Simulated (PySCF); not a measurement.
Run report: Lr₂N₂, single-point calculation

The run: single-point calculation of Lr₂N₂ (Lr2(N)2). Method and program: RKS PBE0, Lr Stuttgart RSC 1997 with ECP60, N def2-SVP; non-relativistic Hamiltonian with a scalar-relativistic core potential; density fitting (PySCF 2.14.0).

It belongs to a series of runs on one base structure; here: finer grid at the relaxed geometry.

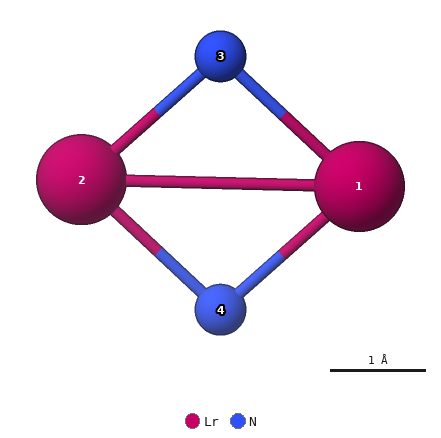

*The structure as given in the input (ball-and-stick view, seen at a tilt; atoms are numbered from 1 in the order of the input). Sticks mark near contacts.*

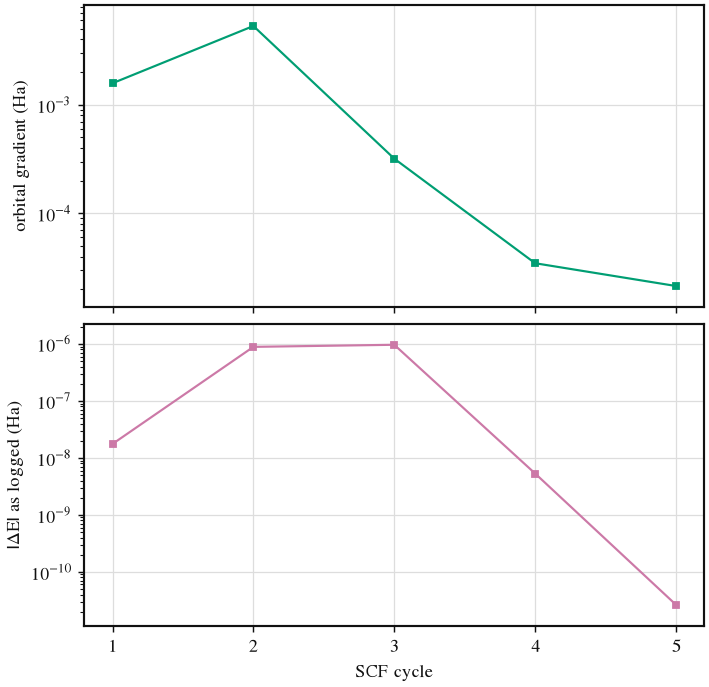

*Convergence of the self-consistent field: orbital gradient and size of the energy change against the SCF cycle.*

The residual comes down, with one marked jump up, by a factor of about 3, at step 2.

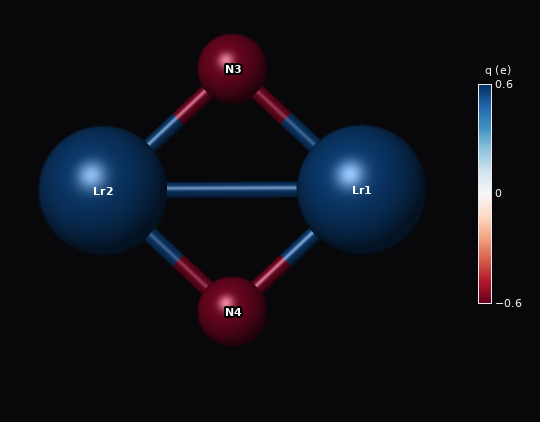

*Mulliken charges, as the colour of each atom (ball-and-stick view, seen on its broad side; atoms are numbered from 1 in the order of the input).*

By element: Lr +0.57 and N −0.57 e.

The input that produced these results follows, with the program's output.

**Input**
```python
mol = gto.M(atom='''
Lr     0.00000     0.00000     1.46988
Lr    -0.00000    -0.00000    -1.46988
N      1.37632    -0.00000    -0.00000
N     -1.37632     0.00000     0.00000''',
    basis={'Lr': 'Stuttgart RSC 1997', 'N': 'def2-SVP'},
    ecp={'Lr': 'Stuttgart RSC 1997'},
    charge=0, spin=0)
mf = dft.RKS(mol, xc='PBE0')
mf.grids.atom_grid = (75, 302)  # f atoms: at least (60, 302), unpruned
mf = mf.density_fit()  # Lr AutoAux, N def2-universal-JKFIT
mf.conv_tol = 1e-09; mf.max_cycle = 55
mf.kernel(dm0)
```

The script is an equivalent of the set-up of the self-consistent field. The run itself was carried out by a driver, which started from the orbitals of the step before it where there was one and computed the further properties.

Command:
```bash
OMP_NUM_THREADS=4 python <driver script>
```

**Log**
```
init E= -2126.43220059611
  HOMO = -0.166271586161105  LUMO = -0.0780229357633715  gap/eV = 2.40137
cycle= 1 E= -2126.43220057848  delta_E= 1.76e-08  |g|= 0.00158  |ddm|= 0.00581
  HOMO = -0.166282448252687  LUMO = -0.0780382338702523  gap/eV = 2.40125
cycle= 2 E= -2126.43219968882  delta_E= 8.9e-07  |g|= 0.00532  |ddm|= 0.00234
  HOMO = -0.166267100150602  LUMO = -0.0780225462850161  gap/eV = 2.40126
cycle= 3 E= -2126.43220065636  delta_E= -9.68e-07  |g|= 0.000319  |ddm|= 0.00184
  HOMO = -0.166271006857407  LUMO = -0.0780254084615564  gap/eV = 2.40129
cycle= 4 E= -2126.43220066168  delta_E= -5.32e-09  |g|= 3.47e-05  |ddm|= 0.000162
  HOMO = -0.166270884955328  LUMO = -0.0780244549116524  gap/eV = 2.40131
cycle= 5 E= -2126.4322006617  delta_E= -2.64e-11  |g|= 2.14e-05  |ddm|= 4.08e-05
  HOMO = -0.166268379001604  LUMO = -0.0780249658067405  gap/eV = 2.40123
Extra cycle  E= -2126.43220066125  delta_E= 4.55e-10  |g|= 7.76e-05  |ddm|= 5.25e-05
converged SCF energy = -2126.43220066125
```

**Summary**

- outcome: converged
- total energy: −2126.432201 hartree
- HOMO: −4.52 eV
- LUMO: −2.12 eV
- largest force (length of the vector): 0.005 eV/Å
- dipole moment: 0.00 D
- hardware: 4 threads of AMD EPYC (Zen 5), 192 GiB of memory available, shared host
- wall time: 33 s (CPU time 2.2 min)
- peak memory: 2.3 GiB
